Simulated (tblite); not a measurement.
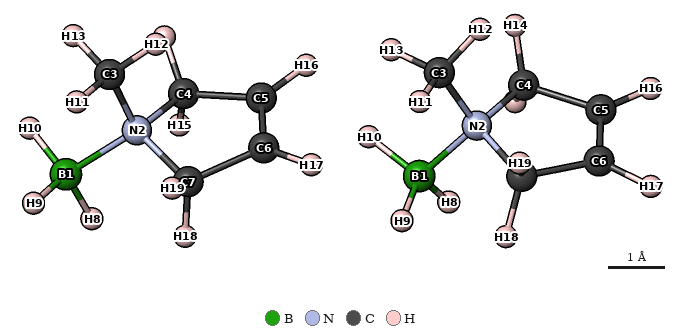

Two geometries of C5H12BN, drawn at one scale. One is the start of a relaxation, the other its converged end. The picture is a ball-and-stick view, seen at a tilt.

Theory: GFN2-xTB geometry optimisation, gas phase in tblite 0.8.0. 

> Which geometry has the lower energy?

The left one is the relaxed one. After 99 geometry steps the energy has fallen by 15.8 kcal/mol. The atom that moves furthest after the best rigid fit is H9 (0.61 Å). By element the largest moves are H 0.61 Å, C 0.28 Å, B 0.24 Å, N 0.09 Å. Among the contacts that change: B1–N2 1.543 → 1.640 Å, N2–C4 1.433 → 1.477 Å, C7–H18 1.133 → 1.094 Å, C6–H17 1.108 → 1.074 Å. Bond angles that change, for instance: C6–C7–H19 105.5° → 113.9°, B1–N2–C7 104.4° → 112.1°, C5–C6–H17 121.5° → 127.9°. Groups turn about N2–C7 by about 25°, N2–C4 by about 25°, B1–N2 by about 20°. The run took 0.61 s on 1 thread of Arm Neoverse V1, on a shared host.
